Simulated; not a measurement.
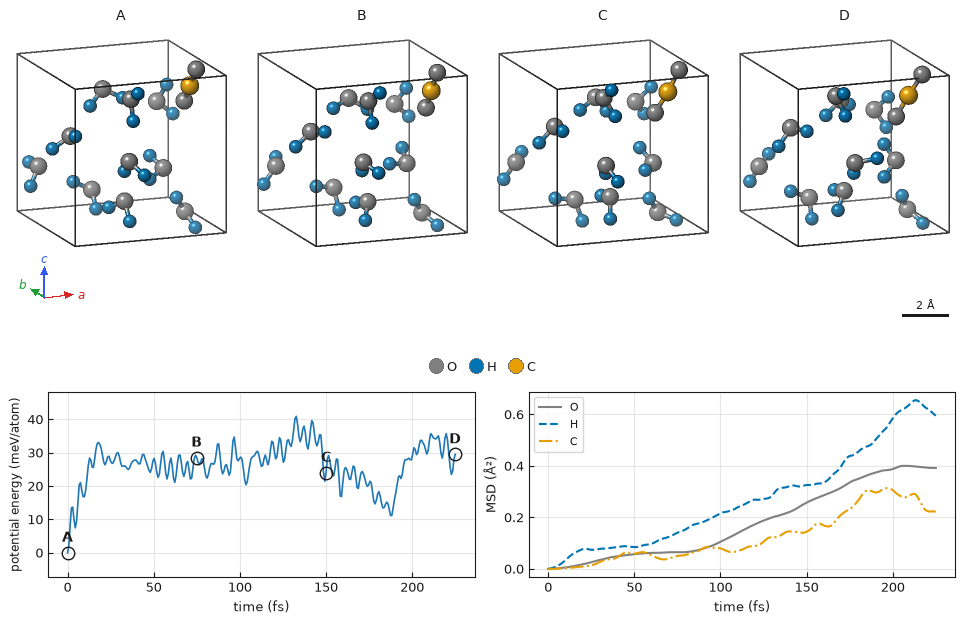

Molecular dynamics of a periodic cell with 10 H2O + 1 CO2 at 1.017 g/cm³, 225 fs long. Frames (A at 0 fs, B at 75 fs, C at 150 fs, D at 225 fs) and the history of the run. The picture is a ball-and-stick view of the simulation cell, seen slightly off an axis. Atoms that leave the cell re-enter on the other side.

Level of theory: DFT PBE, scalar-relativistic, plane waves, PAW. Settings: plane-wave cutoff 420 eV; k-point mesh 1 × 1 × 1; Fermi-Dirac smearing 0.02 eV; Langevin thermostat (NVT); set temperature 350 K; time step 0.75 fs; friction 0.02 per fs.

Q: What happens in this trajectory?

A: Over the second half the temperature averages 384 K (spread ±40 K). The potential energy in the second half lies on average 27.3 meV per atom above the first frame. Root-mean-square distances from the starting positions over the second half, with the common drift of all atoms taken out: H 0.65 Å, O 0.55 Å, C 0.45 Å. The heavy atoms stay within a fraction of a molecule's size of their starting places; so short a run doesn't tell a liquid from a solid.

Limits of the set-up: the periodic images lie only 7.2 Å apart, so the values are limited by the cell's size.

Cost: 8.2 min on 1 thread of Arm Neoverse V2 (shared host), peak memory 0.41 GiB.
